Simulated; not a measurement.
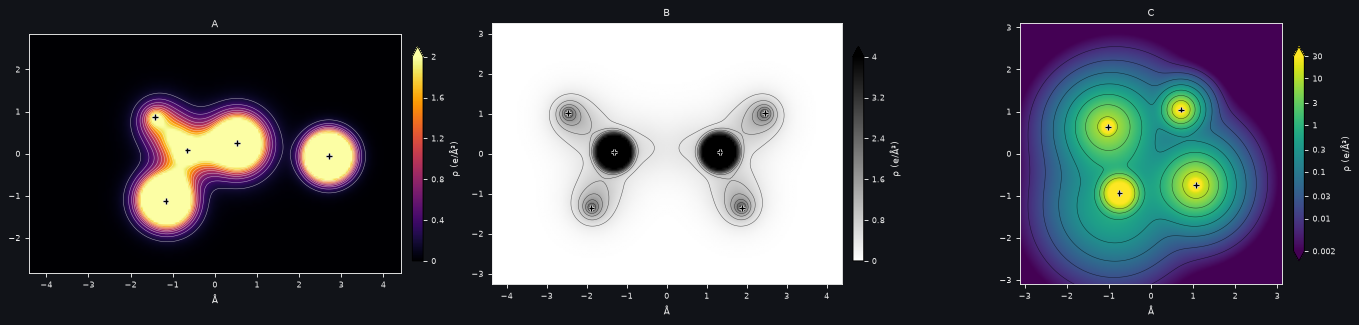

The electron density of 3 systems, each on a plane through atoms (crosses mark nuclei in the plane).

All numbers below come from an electronic-structure code, isolated molecule in a Gaussian basis; Kohn-Sham density functional theory, functional PBE0.

System 1: C$_{2}$H$_{8}$Si$_{2}$, the plane of atoms H7, Si3 and H8. Geometry: PBE-D3(BJ)/def2-SVP.

```
atom    x (Å)    y (Å)    z (Å)
   C  -2.0525  -0.3682  -0.2053
   C   0.6682  -0.4644  -0.4545
  Si  -0.5737  -0.5239   1.0046
  Si  -0.7828   0.1591  -1.5411
   H  -2.4944  -1.3606  -0.4353
   H  -2.8735   0.3289   0.0492
   H  -0.5395  -1.7662   1.8585
   H  -0.4491   0.6815   1.8987
   H   1.5684   0.1721  -0.3577
   H   0.9908  -1.4838  -0.7545
   H  -0.9297  -0.4914  -2.8935
   H  -0.7466   1.6534  -1.7242
```

System 2: FLiOSi, the molecular plane. Geometry: PBE-D3(BJ)/def2-SVP.

```xyz
4

F    -0.7236   -1.1878   -0.5105
Li    0.7854   -0.5825    0.3257
O     0.3796    1.0549   -0.2697
Si   -0.9527    0.5502   -1.0142
```

System 3: CHFNaO (charge +1), the molecular plane. Geometry: PBE0-D3(BJ)/pcseg-1.

```xyz
5

C    -0.5961   -2.0723    1.5047
F    -0.2835   -2.7240    0.4191
Na   -3.5367   -3.1305    2.7439
O    -1.6074   -2.2981    2.1032
H     0.1634   -1.3259    1.7751
```

Match each panel to its system.

Panel A is system 3, CHFNaO: the plane holds C, F, Na, O and H. C–O (1.20 Å): ρ is about 3.5 e/Å³ halfway. Panel B is system 1, C$_{2}$H$_{8}$Si$_{2}$: the plane holds Si and H. Si–H (1.51 Å): ρ at the midpoint is about 0.79 e/Å³. Panel C is system 2, FLiOSi: the plane holds F, Li, O and Si. Si–O (1.61 Å): the density is about 1.3 e/Å³ at the midpoint.

Timing: 3 timed runs behind this (inputs of 4 to 12 atoms) took 7.8 to 16 s of wall time each, on 1 to 2 threads of Intel Xeon at 2.5 GHz (Skylake/Cascade Lake). Launch command of the longest: `dft run input.yaml --threads 2 --pin off --max-ram 4350MiB --events-out events.jsonl --progress --plain --runs-dir runs`. The hosts were shared, and the program was a development build.
